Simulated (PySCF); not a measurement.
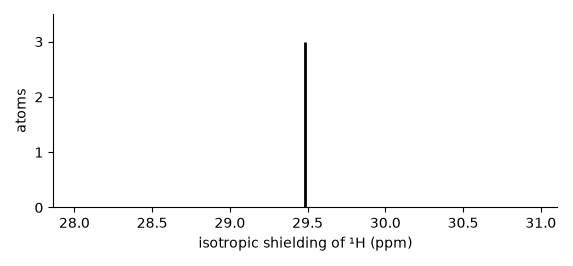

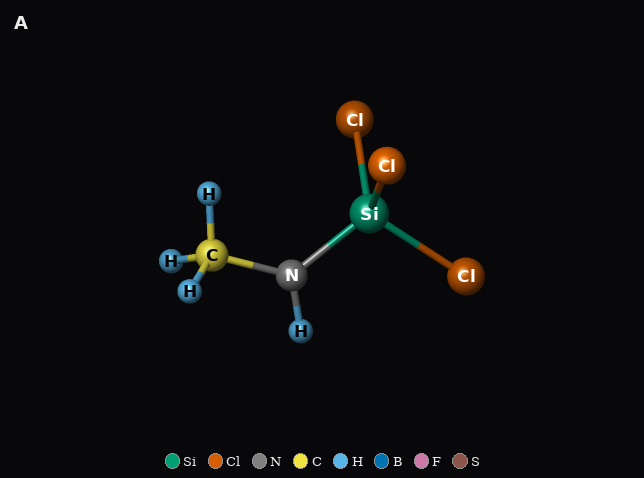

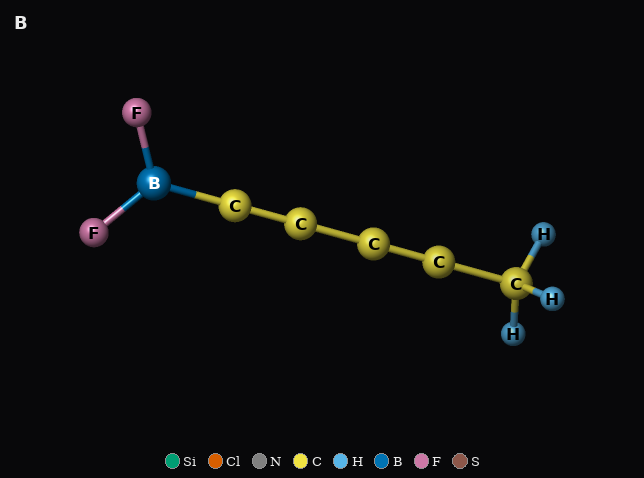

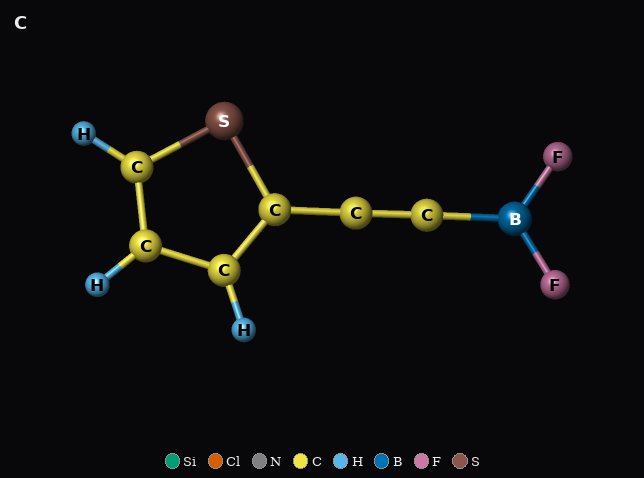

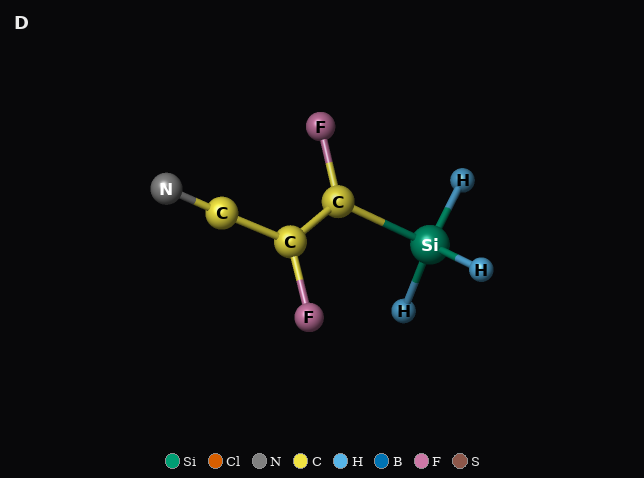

The sticks are computed shieldings of one of the molecules, for one fixed geometry (GFN2-xTB) with near-equal lines merged to their mean. Low shielding means a high chemical shift. Method: GIAO PBE0/pcSseg-1 NMR shielding, non-relativistic, gas phase (PySCF 2.14.0).

Match the spectrum to a structure.

Answer. B, `CC#CC#CB(F)F`. Its 3 H atoms give lines at 29.49 (3 atoms) ppm.

The geometry is semi-empirical. Around B, Si such bond lengths and angles can be off by a tenth of an ångström or more and by several degrees, and values that hang on the shape move with them.

Timing: 4 timed runs behind this (PBE0/pcSseg-1 NMR shielding; inputs of 10 to 13 atoms) needed 15 to 30 s of wall time each, on one thread of various Intel Xeon processors. The hosts were shared with other jobs, which can slow a run.
